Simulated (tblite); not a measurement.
**Run report: C₆H₈BrFSi, geometry relaxation (part 4 of 4)**

Continued. System: C₆H₈BrFSi. Method: GFN2-xTB geometry optimisation, gas phase (tblite 0.8.0). It belongs to a series of runs on one base structure; here: constitutional isomer.

Geometry of the input (Å):
```
C  2.7860  0.2965  -0.8956
C  1.6971  0.2254  -0.1084
C  0.2976  0.0412  -0.6030
C  -0.6466  1.1897  -0.2099
Br -0.2679  2.8782  -0.8592
C  -1.7311  0.9232  0.5573
C  -1.9906  -0.4962  0.9854
Si -0.6025  -1.5251  0.1879
F  0.3207  -2.1726  1.3279
H  2.6932  0.2430  -1.9715
H  3.7668  0.4286  -0.4747
H  1.8428  0.2890  0.9812
H  0.2529  -0.0962  -1.6835
H  -2.4171  1.7029  0.8534
H  -1.9570  -0.5742  2.0811
H  -2.9742  -0.8278  0.6448
H  -1.0770  -2.5137  -0.8232
```

## Trajectory as extended XYZ, continued
```
17
Properties=species:S:1:pos:R:3:forces:R:3 step=61 energy=-747.68998
C     2.7273    0.2586   -0.8723   -0.0040  -0.0090   0.0010
C     1.6464    0.2568   -0.1147   -0.0060  -0.0040  -0.0020
C     0.2585    0.0307   -0.6288    0.0030   0.0020   0.0000
C    -0.6526    1.1461   -0.2041    0.0060   0.0030  -0.0040
Br   -0.2089    2.8995   -0.8150    0.0000   0.0060   0.0100
C    -1.7040    0.9180    0.5665    0.0040   0.0100   0.0000
C    -1.9767   -0.5000    0.9763   -0.0030   0.0120   0.0030
Si   -0.5946   -1.5069    0.1413    0.0170   0.0060  -0.0110
F     0.3599   -2.1915    1.2497   -0.0040  -0.0020   0.0070
H     2.6733    0.0937   -1.9364    0.0120   0.0010   0.0010
H     3.7085    0.4239   -0.4621   -0.0070  -0.0020  -0.0060
H     1.7195    0.4304    0.9509   -0.0010   0.0020  -0.0070
H     0.2950   -0.0092   -1.7218    0.0020  -0.0040   0.0070
H    -2.3618    1.7043    0.9028   -0.0180  -0.0070  -0.0070
H    -1.9637   -0.5814    2.0649    0.0060  -0.0060   0.0090
H    -2.9812   -0.7837    0.6609   -0.0080  -0.0010   0.0040
H    -0.9518   -2.5774   -0.7679    0.0010  -0.0080  -0.0050
17
Properties=species:S:1:pos:R:3:forces:R:3 step=62 energy=-747.69004
C     2.7276    0.2560   -0.8721   -0.0050  -0.0080   0.0000
C     1.6463    0.2585   -0.1149    0.0000  -0.0090  -0.0020
C     0.2584    0.0324   -0.6289    0.0070   0.0020   0.0050
C    -0.6531    1.1470   -0.2029    0.0000   0.0050  -0.0140
Br   -0.2109    2.9008   -0.8137    0.0010   0.0080   0.0100
C    -1.7052    0.9179    0.5663    0.0100   0.0100   0.0030
C    -1.9767   -0.5002    0.9760   -0.0010   0.0020   0.0030
Si   -0.5939   -1.5059    0.1404    0.0140   0.0030  -0.0100
F     0.3608   -2.1903    1.2489   -0.0040  -0.0020   0.0060
H     2.6735    0.0874   -1.9357    0.0130   0.0040   0.0040
H     3.7089    0.4213   -0.4619   -0.0090  -0.0030  -0.0080
H     1.7204    0.4344    0.9504   -0.0070   0.0030  -0.0100
H     0.2950   -0.0075   -1.7221   -0.0010  -0.0010   0.0120
H    -2.3635    1.7034    0.9032   -0.0190  -0.0030  -0.0080
H    -1.9632   -0.5821    2.0646    0.0080  -0.0040   0.0120
H    -2.9813   -0.7848    0.6619   -0.0090  -0.0010   0.0000
H    -0.9499   -2.5764   -0.7694    0.0010  -0.0060  -0.0030
17
Properties=species:S:1:pos:R:3:forces:R:3 step=64 energy=-747.69020
C     2.7281    0.2480   -0.8715   -0.0030  -0.0050  -0.0020
C     1.6459    0.2630   -0.1158    0.0140  -0.0130  -0.0020
C     0.2581    0.0371   -0.6292    0.0050   0.0030   0.0110
C    -0.6546    1.1497   -0.2008   -0.0160   0.0060  -0.0200
Br   -0.2162    2.9049   -0.8094    0.0040   0.0120   0.0090
C    -1.7077    0.9181    0.5667    0.0120  -0.0010   0.0090
C    -1.9767   -0.5007    0.9754    0.0070  -0.0190   0.0020
Si   -0.5914   -1.5032    0.1376   -0.0090  -0.0090   0.0050
F     0.3634   -2.1869    1.2467   -0.0060  -0.0010   0.0020
H     2.6753    0.0691   -1.9334    0.0110   0.0060   0.0010
H     3.7091    0.4140   -0.4612   -0.0040  -0.0060  -0.0070
H     1.7214    0.4471    0.9479   -0.0160   0.0070  -0.0070
H     0.2948   -0.0027   -1.7223   -0.0050   0.0060   0.0120
H    -2.3687    1.7009    0.9047   -0.0110   0.0040  -0.0130
H    -1.9613   -0.5847    2.0641    0.0120   0.0020   0.0030
H    -2.9818   -0.7874    0.6638    0.0020   0.0040  -0.0060
H    -0.9446   -2.5743   -0.7733    0.0030   0.0020   0.0030
17
Properties=species:S:1:pos:R:3:forces:R:3 step=65 energy=-747.69030
C     2.7283    0.2422   -0.8709    0.0000  -0.0020  -0.0030
C     1.6455    0.2660   -0.1165    0.0160  -0.0100  -0.0020
C     0.2578    0.0405   -0.6293   -0.0010   0.0020   0.0100
C    -0.6562    1.1518   -0.2000   -0.0200   0.0040  -0.0120
Br   -0.2197    2.9082   -0.8062    0.0050   0.0120   0.0070
C    -1.7089    0.9182    0.5675    0.0050  -0.0080   0.0080
C    -1.9765   -0.5015    0.9751    0.0100  -0.0200   0.0010
Si   -0.5897   -1.5015    0.1357   -0.0200  -0.0120   0.0130
F     0.3655   -2.1846    1.2450   -0.0060   0.0000   0.0000
H     2.6769    0.0559   -1.9315    0.0070   0.0060  -0.0040
H     3.7091    0.4087   -0.4608    0.0040  -0.0070  -0.0030
H     1.7211    0.4568    0.9459   -0.0160   0.0080  -0.0020
H     0.2944    0.0008   -1.7222   -0.0070   0.0080   0.0060
H    -2.3721    1.6992    0.9059   -0.0040   0.0030  -0.0150
H    -1.9598   -0.5867    2.0639    0.0130   0.0040  -0.0040
H    -2.9820   -0.7890    0.6646    0.0110   0.0070  -0.0060
H    -0.9408   -2.5730   -0.7759    0.0040   0.0050   0.0040
17
Properties=species:S:1:pos:R:3:forces:R:3 step=67 energy=-747.69048
C     2.7288    0.2303   -0.8699    0.0070   0.0040  -0.0020
C     1.6452    0.2717   -0.1177    0.0000   0.0000   0.0000
C     0.2569    0.0474   -0.6288   -0.0090  -0.0030  -0.0010
C    -0.6603    1.1560   -0.1991   -0.0060  -0.0050   0.0080
Br   -0.2264    2.9155   -0.7995    0.0010   0.0030   0.0070
C    -1.7114    0.9179    0.5695   -0.0100  -0.0100  -0.0030
C    -1.9755   -0.5038    0.9744    0.0050   0.0020   0.0020
Si   -0.5871   -1.4988    0.1326   -0.0130  -0.0050   0.0130
F     0.3696   -2.1801    1.2415   -0.0030  -0.0040   0.0030
H     2.6799    0.0295   -1.9277   -0.0020   0.0040  -0.0100
H     3.7094    0.3974   -0.4605    0.0140  -0.0090   0.0050
H     1.7197    0.4770    0.9418   -0.0100   0.0080   0.0070
H     0.2934    0.0086   -1.7215   -0.0100   0.0070  -0.0050
H    -2.3788    1.6959    0.9074    0.0070  -0.0020  -0.0140
H    -1.9560   -0.5905    2.0631    0.0100   0.0020  -0.0060
H    -2.9815   -0.7919    0.6655    0.0180   0.0050  -0.0050
H    -0.9328   -2.5700   -0.7809    0.0000   0.0030   0.0020
17
Properties=species:S:1:pos:R:3:forces:R:3 step=68 energy=-747.69054
C     2.7290    0.2276   -0.8698    0.0080   0.0050  -0.0010
C     1.6453    0.2728   -0.1179   -0.0080   0.0040   0.0010
C     0.2565    0.0490   -0.6285   -0.0060  -0.0050  -0.0040
C    -0.6615    1.1569   -0.1988    0.0050  -0.0070   0.0100
Br   -0.2278    2.9175   -0.7976   -0.0010  -0.0020   0.0080
C    -1.7123    0.9175    0.5697   -0.0100  -0.0040  -0.0070
C    -1.9751   -0.5045    0.9743    0.0010   0.0100   0.0030
Si   -0.5869   -1.4983    0.1323   -0.0010   0.0000   0.0050
F     0.3701   -2.1791    1.2409   -0.0020  -0.0060   0.0050
H     2.6804    0.0239   -1.9271   -0.0040   0.0030  -0.0080
H     3.7099    0.3944   -0.4606    0.0120  -0.0090   0.0050
H     1.7194    0.4814    0.9410   -0.0070   0.0060   0.0050
H     0.2931    0.0107   -1.7212   -0.0100   0.0050  -0.0060
H    -2.3807    1.6950    0.9067    0.0050  -0.0020  -0.0100
H    -1.9545   -0.5911    2.0628    0.0070   0.0010   0.0000
H    -2.9810   -0.7925    0.6660    0.0120   0.0000  -0.0050
H    -0.9308   -2.5691   -0.7822   -0.0020   0.0000   0.0010
17
Properties=species:S:1:pos:R:3:forces:R:3 step=70 energy=-747.69062
C     2.7296    0.2272   -0.8702    0.0010   0.0030   0.0010
C     1.6459    0.2724   -0.1178   -0.0070   0.0070  -0.0010
C     0.2564    0.0492   -0.6277    0.0030  -0.0020  -0.0050
C    -0.6618    1.1570   -0.1981    0.0140  -0.0030   0.0030
Br   -0.2280    2.9184   -0.7954   -0.0020  -0.0080   0.0080
C    -1.7138    0.9170    0.5684    0.0000   0.0050  -0.0080
C    -1.9748   -0.5043    0.9746   -0.0010   0.0060   0.0010
Si   -0.5876   -1.4984    0.1328    0.0160   0.0030  -0.0060
F     0.3687   -2.1794    1.2420    0.0000  -0.0060   0.0060
H     2.6802    0.0245   -1.9280   -0.0040   0.0040   0.0040
H     3.7111    0.3924   -0.4613    0.0010  -0.0080   0.0010
H     1.7198    0.4813    0.9414   -0.0030   0.0020  -0.0040
H     0.2923    0.0120   -1.7206   -0.0090   0.0010  -0.0030
H    -2.3832    1.6943    0.9029   -0.0020   0.0020  -0.0020
H    -1.9518   -0.5902    2.0629    0.0010   0.0020   0.0070
H    -2.9804   -0.7928    0.6673   -0.0030  -0.0070  -0.0030
H    -0.9295   -2.5684   -0.7830   -0.0040  -0.0020   0.0010
17
Properties=species:S:1:pos:R:3:forces:R:3 step=71 energy=-747.69066
C     2.7297    0.2283   -0.8706    0.0000   0.0020   0.0030
C     1.6463    0.2715   -0.1176   -0.0040   0.0070  -0.0030
C     0.2567    0.0487   -0.6274    0.0060   0.0010  -0.0030
C    -0.6612    1.1567   -0.1978    0.0090   0.0010   0.0000
Br   -0.2274    2.9180   -0.7947   -0.0010  -0.0060   0.0060
C    -1.7143    0.9170    0.5672    0.0050   0.0050  -0.0040
C    -1.9748   -0.5039    0.9748    0.0000  -0.0020  -0.0010
Si   -0.5878   -1.4986    0.1333    0.0140   0.0020  -0.0060
F     0.3672   -2.1802    1.2432   -0.0010  -0.0050   0.0040
H     2.6798    0.0280   -1.9290   -0.0030   0.0030   0.0060
H     3.7116    0.3924   -0.4617   -0.0040  -0.0070  -0.0010
H     1.7204    0.4786    0.9419   -0.0020   0.0010  -0.0050
H     0.2920    0.0118   -1.7203   -0.0070  -0.0010  -0.0020
H    -2.3843    1.6943    0.9003   -0.0030   0.0050   0.0000
H    -1.9506   -0.5892    2.0632   -0.0010   0.0030   0.0050
H    -2.9804   -0.7929    0.6682   -0.0050  -0.0080  -0.0010
H    -0.9298   -2.5685   -0.7829   -0.0040  -0.0010   0.0020
17
Properties=species:S:1:pos:R:3:forces:R:3 step=73 energy=-747.69070
C     2.7300    0.2274   -0.8706   -0.0030   0.0000   0.0030
C     1.6463    0.2725   -0.1180    0.0050   0.0030  -0.0040
C     0.2569    0.0494   -0.6275    0.0040   0.0050  -0.0010
C    -0.6609    1.1569   -0.1970   -0.0050   0.0030   0.0000
Br   -0.2281    2.9185   -0.7925    0.0040   0.0010   0.0010
C    -1.7151    0.9170    0.5664    0.0040  -0.0020   0.0030
C    -1.9746   -0.5038    0.9749    0.0030  -0.0090  -0.0040
Si   -0.5867   -1.4982    0.1329    0.0020  -0.0010   0.0020
F     0.3668   -2.1805    1.2439   -0.0010  -0.0030   0.0000
H     2.6798    0.0263   -1.9288   -0.0020   0.0020   0.0060
H     3.7122    0.3899   -0.4617   -0.0050  -0.0040  -0.0010
H     1.7200    0.4805    0.9413   -0.0010   0.0000  -0.0040
H     0.2907    0.0131   -1.7205   -0.0030  -0.0010  -0.0030
H    -2.3860    1.6940    0.8986    0.0010   0.0030  -0.0010
H    -1.9491   -0.5890    2.0636   -0.0040   0.0050  -0.0050
H    -2.9802   -0.7938    0.6687    0.0010  -0.0060   0.0040
H    -0.9290   -2.5681   -0.7835   -0.0020   0.0020   0.0040
```

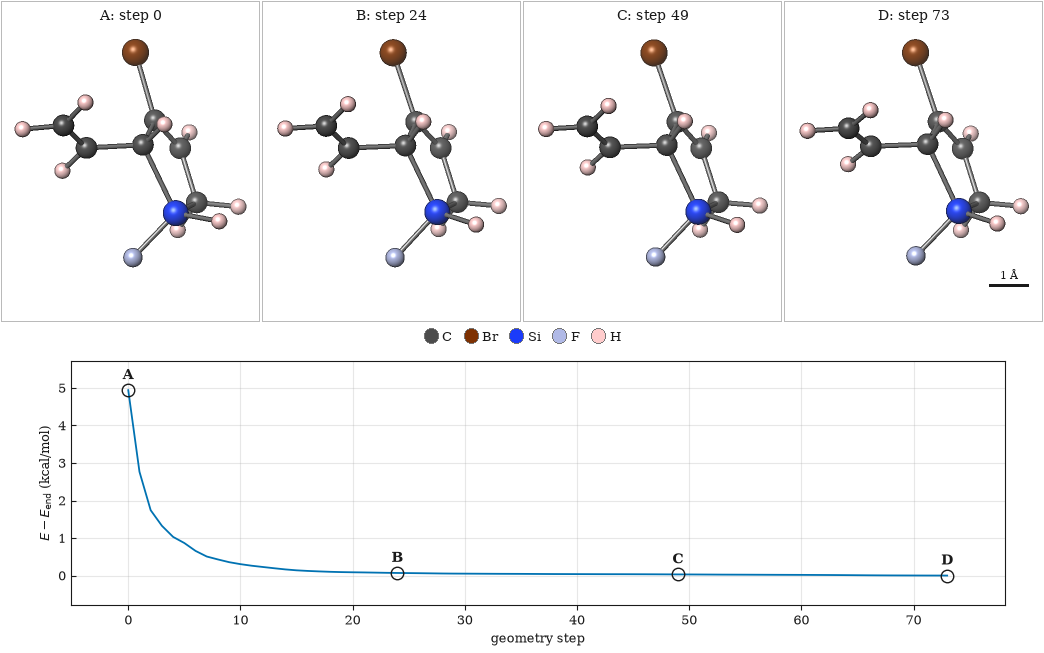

Frames of the relaxation (ball-and-stick view, seen at a tilt) above the curves, on which the letters mark them (steps are counted from 0).

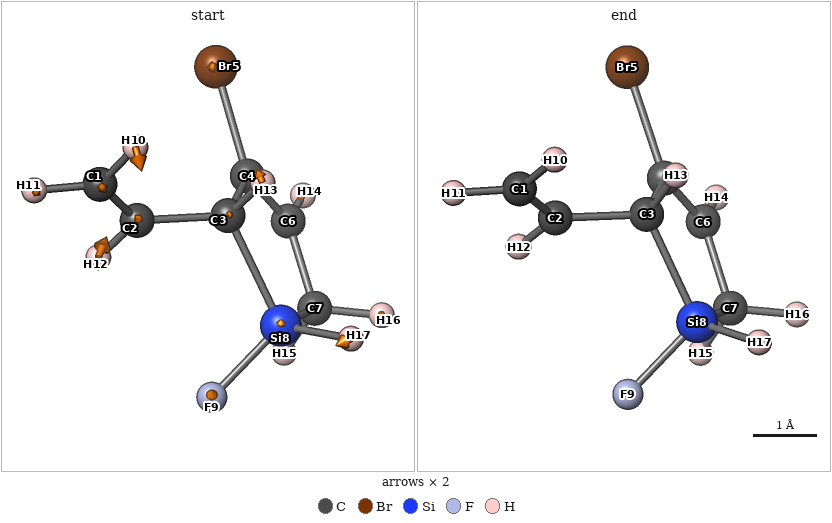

Before (left) and after (right) the relaxation, at one scale (ball-and-stick view, seen at a tilt). The orange arrows give the displacements, magnified 2 times. After 73 geometry steps the energy has fallen by 4.94 kcal/mol. Largest force component: 1.8 eV/Å at the start, 0.009 eV/Å at the end. The atom that moves furthest after the best rigid fit is H12 (0.23 Å). By element the largest moves are H 0.23 Å, F 0.10 Å, C 0.09 Å, Br 0.09 Å, Si 0.06 Å. Among the contacts that change: C4–Br5 1.848 → 1.909 Å, C3–Si8 1.972 → 1.920 Å, Si8–H17 1.492 → 1.450 Å, C3–C4 1.538 → 1.501 Å. Among the angles that change: F9–Si8–H17 113.4° → 105.2°, Si8–C3–H13 106.2° → 112.5°, C7–Si8–H17 114.2° → 119.5°. (Atoms are counted from 1 in the order of the input.)

The GFN2-xTB geometry optimisation behind this (17 atoms in its input) took 2.4 s (wall time) on one thread of Intel Xeon at 2.5 GHz, with a peak memory of 0.18 GiB. The host was shared, so the time is rough.
